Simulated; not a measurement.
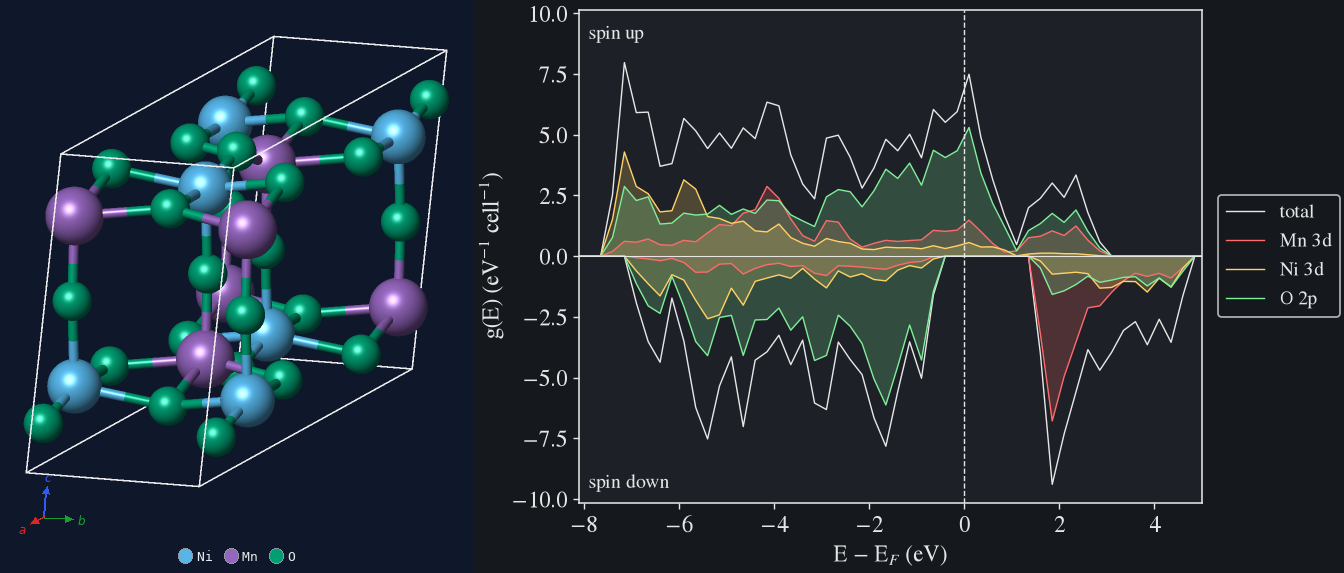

Density of states, beside the structure. Energies are counted from the Fermi level. The partial curves are projected on Löwdin-orthogonalised atomic shells. Spin-down states are drawn negative.

System: MnNiO₄, space group C2/m (No. 12), 12 atoms in the cell.

Method: DFT with PBE, PAW plane waves, Ueff = 1.58 eV on Mn d; Ueff = 6.23 eV on Ni d, spin-polarised, 5×5×3 k mesh, 420 eV cutoff, Fermi-Dirac smearing of 0.1 eV.

> Metal or insulator, and how many states lie at the Fermi level?

It is a half-metal: only one spin has states at the Fermi level. The density of states at the Fermi level is about 6.7 per eV and cell (mean within 0.25 eV), or 0.56 per atom.

> Is the cell magnetic? Give the net moment.

The two spin channels differ: the cell has a net moment of 6.0 μB, with spin up in the majority.

> Which states dominate at the Fermi level?

By projected weight, the states within 0.3 eV of the Fermi level are O 2p (70 %) and Mn 3d (20 %).

> How spin-polarised are the states at the Fermi level?

At the Fermi level spin up gives about 6.7 and spin down about 0 states per eV, a polarisation (up − down)/(up + down) of about 1.0.

The structure was built from a prototype or by substitution, so it need not be a known phase. The atoms aren't at rest in this cell (largest force 3.5 eV/Å), so the relaxed material can differ.

The run behind this (12 atoms in its input) needed 3.3 min of wall time on 2 threads (processor not recorded). The program was a development build.
